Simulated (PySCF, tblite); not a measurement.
# C₄H₉GaO₃Si: geometry, infrared bands and NMR shifts

Wanted: the infrared bands and NMR shifts of C₄H₉GaO₃Si (`O=COC1=[CH][GaH2-][O+]([SiH3])C1`), by calculation.

The runs use tblite 0.8.0 and PySCF 2.14.0, with density-fitted response routines of our own; the level of theory stands in each step. All values are computed, except where a source is named. Atoms are numbered from 0 throughout.

## 1. The starting structure

18 atoms, charge 0, multiplicity 1; geometry from: force field or distance geometry start.

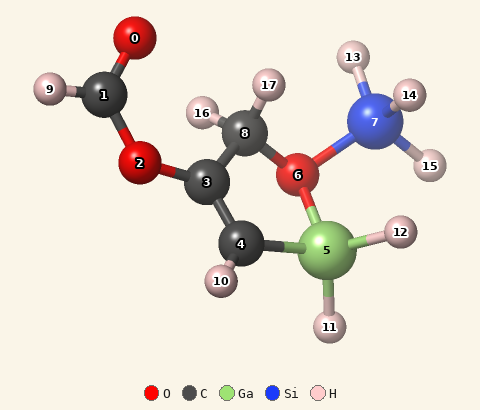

The starting geometry (oxygen red, carbon dark grey, gallium green, silicon blue, hydrogen pink), atoms numbered; sticks join atoms by distance.

## 2. Relaxing the molecule with GFN2-xTB

What the job is given:

```
{"job": {"kind": "relax", "xc": "GFN2-xTB", "basis": "xTB"}, "charge": 0, "multiplicity": 1}
O      2.531500    -1.884000    -0.843400
C      3.090400    -0.762800    -0.984000
O      2.484300     0.430300    -0.604700
C      1.126800     0.600700    -0.256900
C      0.742600     1.727700     0.317000
Ga    -1.126900     1.579400     0.598900
O     -1.248200     0.060600    -0.396800
Si    -2.331100    -1.010400     0.432400
C      0.076500    -0.489500    -0.434200
H      4.103600    -0.739500    -1.348000
H      1.402800     2.554200     0.530000
H     -1.933100     2.784000    -0.090500
H     -1.448300     1.351300     2.175000
H     -2.412500    -2.285800    -0.311700
H     -1.867900    -1.277300     1.797900
H     -3.682100    -0.413900     0.494600
H      0.213900    -0.950400    -1.429400
H      0.269000    -1.268000     0.342200
```

The run is started by

```bash
$ OMP_NUM_THREADS=1 python probes_run.py task.json out
```

This one command runs all jobs of the session in turn.

The log of the run:

```text
step      E/eV     max force
  0    -768.85458    4.734
  1    -769.24379    4.635
  2    -769.52135    1.418
  3    -769.66194    1.088
  4    -769.77118    0.764
  5    -769.83343    0.671
  6    -769.91854    0.881
  7    -769.97658    0.760
  8    -770.01625    0.413
  9    -770.04053    0.405
 10    -770.06325    0.376
 11    -770.08368    0.338
 12    -770.09919    0.252
 13    -770.11026    0.258
 14    -770.11955    0.248
 15    -770.12870    0.257
 16    -770.13773    0.293
 17    -770.14606    0.258
 18    -770.15256    0.187
 19    -770.15733    0.170
 20    -770.16222    0.230
 21    -770.16858    0.268
 22    -770.17549    0.207
 23    -770.18088    0.145
 24    -770.18445    0.136
 25    -770.18749    0.132
 26    -770.19051    0.139
 27    -770.19364    0.115
 28    -770.19674    0.119
 29    -770.19955    0.131
 30    -770.20172    0.148
 31    -770.20322    0.107
 32    -770.20435    0.075
 33    -770.20540    0.068
 34    -770.20657    0.101
 35    -770.20784    0.104
 36    -770.20895    0.078
 37    -770.20976    0.069
 38    -770.21042    0.062
 39    -770.21111    0.068
 40    -770.21189    0.076
 41    -770.21266    0.071
 42    -770.21334    0.063
 43    -770.21395    0.058
 44    -770.21459    0.054
 45    -770.21536    0.064
 46    -770.21624    0.078
 47    -770.21708    0.074
 48    -770.21781    0.064
 49    -770.21856    0.075
 50    -770.21950    0.104
 51    -770.22070    0.105
 52    -770.22205    0.090
 53    -770.22327    0.085
 54    -770.22431    0.078
 55    -770.22550    0.093
 56    -770.22696    0.093
 57    -770.22869    0.100
 58    -770.23013    0.079
 59    -770.23120    0.078
 60    -770.23198    0.069
 61    -770.23291    0.072
 62    -770.23376    0.086
 63    -770.23466    0.073
 64    -770.23548    0.068
 65    -770.23630    0.069
 66    -770.23711    0.066
 67    -770.23798    0.072
 68    -770.23885    0.076
 69    -770.23975    0.076
 70    -770.24062    0.078
 71    -770.24146    0.063
 72    -770.24197    0.056
 73    -770.24233    0.047
 74    -770.24263    0.039
 75    -770.24296    0.046
 76    -770.24324    0.035
 77    -770.24345    0.038
 78    -770.24361    0.032
 79    -770.24380    0.035
 80    -770.24402    0.033
 81    -770.24422    0.034
 82    -770.24437    0.035
 83    -770.24451    0.030
 84    -770.24465    0.032
 85    -770.24477    0.027
 86    -770.24487    0.021
 87    -770.24493    0.016
 88    -770.24499    0.022
 89    -770.24507    0.020
 90    -770.24516    0.021
 91    -770.24524    0.022
 92    -770.24532    0.018
 93    -770.24540    0.020
 94    -770.24548    0.023
 95    -770.24560    0.021
 96    -770.24575    0.025
 97    -770.24592    0.027
 98    -770.24605    0.022
 99    -770.24613    0.023
100    -770.24621    0.027
101    -770.24630    0.025
102    -770.24648    0.031
103    -770.24671    0.030
104    -770.24686    0.028
105    -770.24696    0.020
106    -770.24702    0.019
107    -770.24706    0.017
108    -770.24710    0.026
109    -770.24715    0.019
110    -770.24722    0.016
111    -770.24727    0.016
112    -770.24731    0.013
113    -770.24734    0.011
114    -770.24736    0.012
115    -770.24739    0.013
116    -770.24743    0.016
117    -770.24749    0.023
118    -770.24756    0.025
119    -770.24763    0.023
120    -770.24771    0.028
121    -770.24778    0.017
122    -770.24782    0.015
123    -770.24785    0.013
124    -770.24788    0.017
125    -770.24792    0.020
126    -770.24798    0.016
127    -770.24802    0.011
128    -770.24803    0.006
```

The steps of the relaxation: (not every step is listed)

| step | energy from step 0 (eV) | largest force (eV/Å) |
| --- | --- | --- |
| 0 | 0.0000 | 4.7337 |
| 1 | -0.3892 | 4.6353 |
| 2 | -0.6668 | 1.4182 |
| 3 | -0.8074 | 1.0881 |
| 4 | -0.9166 | 0.7642 |
| 5 | -0.9788 | 0.6710 |
| 6 | -1.0640 | 0.8813 |
| 7 | -1.1220 | 0.7603 |
| 8 | -1.1617 | 0.4133 |
| 19 | -1.3027 | 0.1703 |
| 30 | -1.3471 | 0.1484 |
| 41 | -1.3581 | 0.0710 |
| 52 | -1.3675 | 0.0904 |
| 63 | -1.3801 | 0.0731 |
| 74 | -1.3880 | 0.0388 |
| 85 | -1.3902 | 0.0274 |
| 96 | -1.3912 | 0.0253 |
| 107 | -1.3925 | 0.0171 |
| 118 | -1.3930 | 0.0251 |
| 123 | -1.3933 | 0.0129 |
| 124 | -1.3933 | 0.0171 |
| 125 | -1.3933 | 0.0199 |
| 126 | -1.3934 | 0.0159 |
| 127 | -1.3934 | 0.0107 |
| 128 | -1.3934 | 0.0057 |

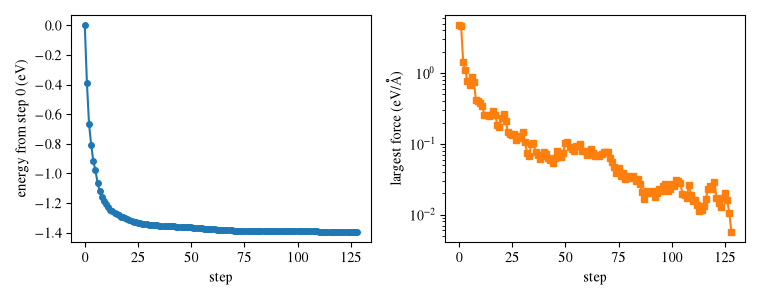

Energy and largest force along the relaxation.

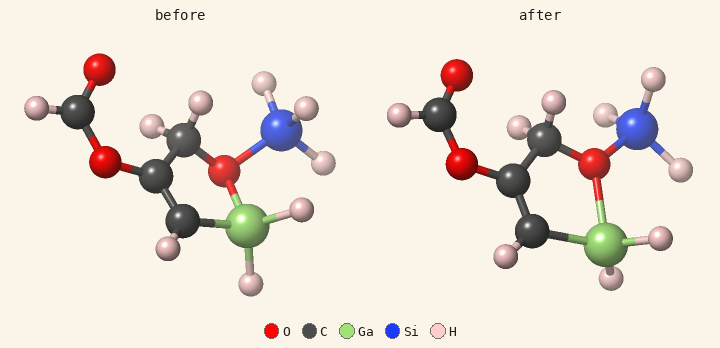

Before and after, at one scale.

Close pairs (by a distance rule), those that changed most:

| bond | before (Å) | after (Å) | change (Å) |
| --- | --- | --- | --- |
| Ga5–O6 | 1.820 | 2.098 | +0.277 |
| C4–Ga5 | 1.896 | 2.003 | +0.107 |
| C1–O2 | 1.391 | 1.317 | -0.074 |
| Ga5–H12 | 1.625 | 1.556 | -0.068 |
| O6–Si7 | 1.734 | 1.669 | -0.066 |
| O0–C1 | 1.261 | 1.198 | -0.063 |
| Ga5–H11 | 1.605 | 1.556 | -0.049 |
| C1–H9 | 1.077 | 1.105 | +0.028 |

The end geometry stands in the next job.

## 3. Vibrational analysis with GFN2-xTB

What the job is given:

```
{"job": {"kind": "ir", "xc": "GFN2-xTB", "basis": "xTB"}, "charge": 0, "multiplicity": 1}
O      2.409690    -1.890818    -0.935097
C      2.953785    -0.823559    -0.935311
O      2.463494     0.357984    -0.620545
C      1.149416     0.608392    -0.200789
C      0.797375     1.846684     0.136841
Ga    -1.122745     1.946144     0.699332
O     -1.083665    -0.104406     0.259303
Si    -2.363086    -1.168922     0.378154
C      0.190383    -0.553917    -0.159485
H      4.011813    -0.678521    -1.218233
H      1.578636     2.596464     0.062850
H     -2.226766     2.453979    -0.272851
H     -1.521909     1.939599     2.203525
H     -2.545903    -1.733513    -0.960658
H     -1.956409    -2.193203     1.342384
H     -3.410166    -0.263681     0.827545
H      0.111254    -1.011948    -1.153140
H      0.556042    -1.320440     0.534516
```

The log of the run:

```text
mode    cm-1     km/mol
  1      19.2      6.00
  2      76.2      0.05
  3      92.7      1.33
  4     108.8      1.01
  5     110.0      1.13
  6     160.1     11.34
  7     207.3      0.18
  8     216.0      8.50
  9     276.5     16.40
 10     283.3     20.34
 11     348.8     10.36
 12     353.9      3.51
 13     401.5     34.52
 14     427.9    119.12
 15     480.8      2.34
 16     524.4    251.27
 17     601.5      7.27
 18     604.9     49.68
 19     624.3     89.80
 20     723.6    190.10
 21     732.6    236.56
 22     748.1    285.72
 23     763.3    342.50
 24     791.8    166.06
 25     809.5     60.18
 26     813.5     50.80
 27     870.5     42.95
 28     929.6      6.19
 29     982.2      2.28
 30    1004.9     61.25
 31    1072.3    160.42
 32    1168.3    390.82
 33    1205.7     12.02
 34    1215.8      6.90
 35    1327.7     11.83
 36    1368.2     13.02
 37    1458.3      7.01
 38    1620.2     58.85
 39    1673.1    199.26
 40    1689.4    651.12
 41    1773.3    630.14
 42    2254.5    296.04
 43    2259.1     92.22
 44    2331.0    181.16
 45    2815.8     98.20
 46    2903.7     16.55
 47    2927.0     12.16
 48    3011.7     21.18
```

Which atoms move in the most intense modes:

| cm⁻¹ | km/mol | atoms |
| --- | --- | --- |
| 524 | 251.3 | H11 45 %, H12 44 % |
| 733 | 236.6 | H11 43 %, H12 43 % |
| 748 | 285.7 | O6 31 %, Si7 18 %, C1 16 % |
| 763 | 342.5 | H14 40 %, H13 40 % |
| 1168 | 390.8 | O2 52 %, C1 33 % |
| 1689 | 651.1 | H11 49 %, H12 49 % |
| 1773 | 630.1 | C1 60 %, O0 38 % |
| 2254 | 296.0 | H13 56 %, H14 40 % |

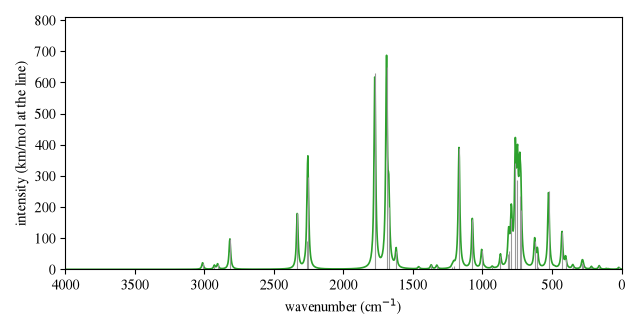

The infrared spectrum from these modes, unscaled. Lines are broadened to a width of 14 cm⁻¹ (Lorentzian).

## 4. NMR shieldings: PBE0/pcSseg-1

Settings changed since step 3:

```diff
@@ -1,2 +1,2 @@
-{"job": {"kind": "ir", "xc": "GFN2-xTB", "basis": "xTB"}, "charge": 0, "multiplicity": 1}
+{"job": {"kind": "nmr", "xc": "PBE0", "basis": "pcSseg-1"}, "charge": 0, "multiplicity": 1}
 O      2.409690    -1.890818    -0.935097
```

Level: GIAO PBE0/pcSseg-1 NMR shielding, non-relativistic, gas phase.

The log of the run:

```text
coarse grid: 72336 points
cycle   1  E = -2596.5394085534  dE =  9.043e-01  |g| = 1.379e+00  |ddm| = 4.043e+00
cycle   2  E = -2596.0836638874  dE =  4.557e-01  |g| = 2.085e+00  |ddm| = 1.905e+00
cycle   3  E = -2596.7601113530  dE = -6.764e-01  |g| = 4.251e-01  |ddm| = 1.405e+00
cycle   4  E = -2596.7904241945  dE = -3.031e-02  |g| = 1.207e-01  |ddm| = 3.279e-01
cycle   5  E = -2596.7925942634  dE = -2.170e-03  |g| = 3.242e-02  |ddm| = 7.879e-02
cycle   6  E = -2596.7927554262  dE = -1.612e-04  |g| = 9.071e-03  |ddm| = 2.308e-02
cycle   7  E = -2596.7927659916  dE = -1.057e-05  |g| = 2.042e-03  |ddm| = 6.729e-03
cycle   8  E = -2596.7927666960  dE = -7.044e-07  |g| = 8.497e-04  |ddm| = 1.955e-03
final grid: 152024 points
cycle   9  E = -2596.7927621837  dE =  2.342e-07  |g| = 1.513e-03  |ddm| = 2.369e-03
cycle  10  E = -2596.7927611848  dE =  9.989e-07  |g| = 2.741e-03  |ddm| = 2.666e-03
cycle  11  E = -2596.7927626101  dE = -1.425e-06  |g| = 2.056e-04  |ddm| = 1.776e-03
cycle  12  E = -2596.7927626174  dE = -7.359e-09  |g| = 2.459e-05  |ddm| = 1.353e-04
cycle  13  E = -2596.7927626175  dE = -1.091e-10  |g| = 9.325e-06  |ddm| = 2.594e-05
converged SCF energy = -2596.7927626175

GIAO shielding tensors (ppm)
atom      isotropic    diamagn.    paramagn.     s11        s22        s33       span
  0 O      -95.586     404.981    -500.567   -363.323   -199.417    275.983    639.306
  1 C       25.486     241.954    -216.467    -80.326     75.011     81.774    162.101
  2 O       65.091     398.226    -333.135    -95.984    114.543    176.715    272.699
  3 C       30.546     260.255    -229.710    -82.199     76.355     97.480    179.679
  4 C       62.907     261.043    -198.135    -31.726     55.616    164.832    196.559
  5 Ga    1387.431    2637.582   -1250.151   1344.900   1368.843   1448.550    103.650
  6 O      330.887     406.784     -75.897    303.542    340.391    348.729     45.187
  7 Si     366.226     880.541    -514.315    324.365    329.143    445.169    120.803
  8 C      113.349     251.370    -138.020     85.510     95.339    159.198     73.689
  9 H       23.839      23.887      -0.047     18.950     24.130     28.438      9.489
 10 H       25.278      31.255      -5.977     24.302     24.359     27.175      2.873
 11 H       26.410      29.428      -3.018     19.904     22.690     36.636     16.732
 12 H       26.414      29.413      -3.000     19.934     22.666     36.641     16.707
 13 H       26.706      29.610      -2.904     23.333     24.808     31.978      8.644
 14 H       26.696      29.585      -2.889     23.339     24.785     31.964      8.625
 15 H       26.506      29.517      -3.011     21.871     26.358     31.288      9.417
 16 H       26.467      33.530      -7.063     20.751     26.558     32.090     11.339
 17 H       26.305      33.457      -7.152     20.448     26.313     32.154     11.707
```

It took 90 s on 1 thread of Arm Neoverse N1, shared host; peak memory 1.1 GiB.

The references, computed at this level on geometries of the same kind, shield at (ppm): 1H TMS 31.72, 13C TMS 186.9, 29Si TMS 349.2, 17O H2O 336.1. Their shielding less the atom's gives the shift. The references are single molecules in the gas phase, so shifts against H2O, NH3, PH3, H3PO4 or CFCl3 are not on the usual liquid scales and can be off by tens of ppm. Atoms listed in one row are averaged.

| atoms | environment | σ (ppm) | δ (ppm) |
| --- | --- | --- | --- |
| C1 | ester carbonyl carbon | 25.5 | 161.4 |
| C3 | alkene carbon bearing oxygen | 30.5 | 156.4 |
| C4 | β carbon of an enol-ether or enamine type C=C | 62.9 | 124.0 |
| C8 | allylic sp3 CH2 bonded to O | 113.3 | 73.6 |
| H9 | hydrogen on an ester carbonyl carbon | 23.84 | 7.88 |
| H10 | hydrogen on a β carbon of an enol-ether or enamine type C=C | 25.28 | 6.44 |
| H16, H17 | hydrogen on an allylic sp3 CH2 bonded to O | 26.39 | 5.33 |
| H11, H12 | hydrogen on a Ga bonded to C, O, in a 5-membered ring | 26.41 | 5.31 |
| H13, H14, H15 | hydrogen on a silicon bonded to O | 26.64 | 5.08 |
| O0 | ester carbonyl oxygen | -95.6 | 431.7 |
| O2 | ester alkoxy oxygen | 65.1 | 271.0 |
| O6 | donor oxygen of a Lewis adduct | 330.9 | 5.2 |
| Ga5 | Ga bonded to C, O, 2 H, in a 5-membered ring | 1387 | – |
| Si7 | silicon bonded to O, 3 H | 366.2 | -17.1 |

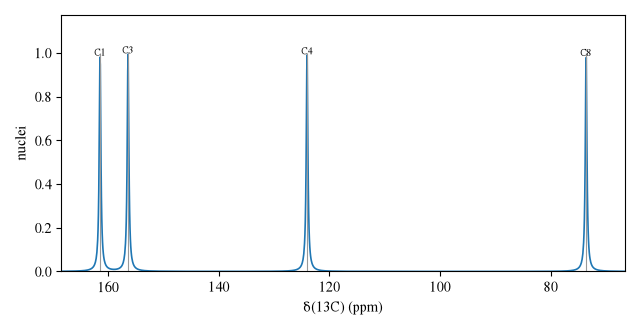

13C lines at the computed shifts, without couplings. Lines are broadened to a width of 0.35 ppm (Lorentzian).

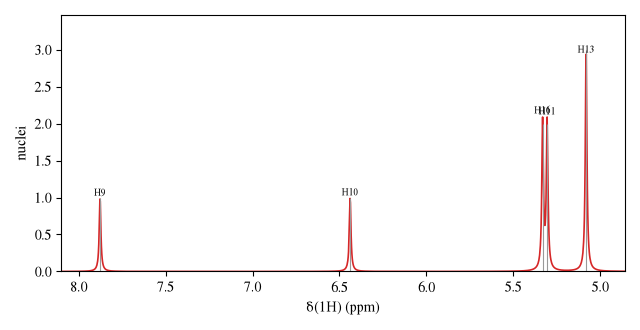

1H lines at the computed shifts, without couplings. Lines are broadened to a width of 0.01 ppm (Lorentzian).

Charges from the same density, by scheme (e):

| atoms | Mulliken | IAO | Hirshfeld | ESP fit |
| --- | --- | --- | --- | --- |
| O0 | -0.42 | -0.46 | -0.24 | -0.56 |
| C1 | 0.42 | 0.40 | 0.18 | 0.69 |
| O2 | -0.43 | -0.30 | -0.08 | -0.46 |
| C3 | 0.05 | 0.16 | 0.05 | 0.49 |
| C4 | -0.43 | -0.44 | -0.20 | -0.73 |
| Ga5 | 0.70 | 0.47 | 0.31 | 0.79 |
| O6 | -0.79 | -0.56 | -0.15 | -0.36 |
| Si7 | 0.72 | 0.86 | 0.43 | 0.64 |
| C8 | 0.19 | -0.08 | 0.00 | -0.27 |

Hirshfeld charges:

O0 -0.24; C1 0.18; O2 -0.08; C3 0.05; C4 -0.20; Ga5 0.31; O6 -0.15; Si7 0.43; C8 0.00; H9 0.06; H10 0.04; H11 -0.16; H12 -0.16; H13 -0.06; H14 -0.06; H15 -0.05; H16 0.04; H17 0.04

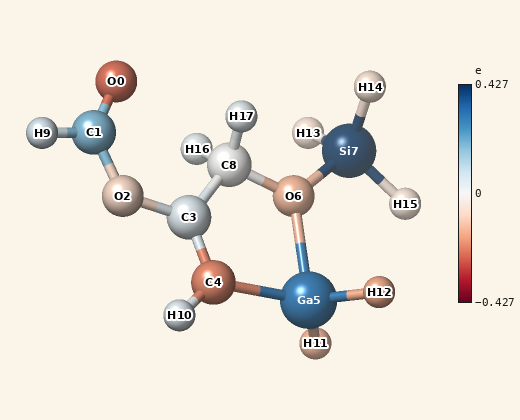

Hirshfeld charges, as colours on the atoms.

Mayer bond orders: O0–C1 1.94, C1–O2 1.13, O2–C3 0.86, C3–C4 1.88, C4–Ga5 0.71, Ga5–O6 0.19, O6–Si7 0.77, O6–C8 0.79, C8–C3 1.05.

Ring of atoms C3, C4, Ga5, O6, C8: NICS(0) -4.8, NICS(1) -2.3, NICS(1)zz -0.6 ppm (means of both faces).

## 5. What came out

| quantity | value |
| --- | --- |
| strongest single infrared mode (GFN2-xTB) | 1689 cm⁻¹, 651 km/mol |
| zero-point energy (GFN2-xTB) | 70.3 kcal/mol |
| 13C shifts against TMS (PBE0/pcSseg-1) | 161.4, 156.4, 124.0, 73.6 ppm |
| 1H shifts against TMS (PBE0/pcSseg-1, means over atoms taken as alike) | 7.88, 6.44, 5.33, 5.31, 5.08 ppm |
| 17O shifts against H2O (PBE0/pcSseg-1) | 431.7, 271.0, 5.2 ppm |
| 29Si shifts against TMS (PBE0/pcSseg-1) | -17.1 ppm |
| shieldings of Ga (PBE0/pcSseg-1) | Ga5 1387.4 ppm |

What this shows: Over 128 steps the energy fell by 1.393 eV; of the close pairs, Ga5–O6 changed most, 1.820 to 2.098 Å. No mode is imaginary among the 48: a minimum at this level. The strongest single mode, at 1689 cm⁻¹, moves mainly H11 and H12. GFN2-xTB is a fitted tight-binding method: band positions and strengths are rough. Its intensities can rank the bands wrongly. At PBE0/pcSseg-1: Shielding is most anisotropic at O0 (span 639 ppm, paramagnetic term -501 ppm). Spin-orbit coupling is left out, which matters for shieldings and couplings at and beside the heavy atoms.
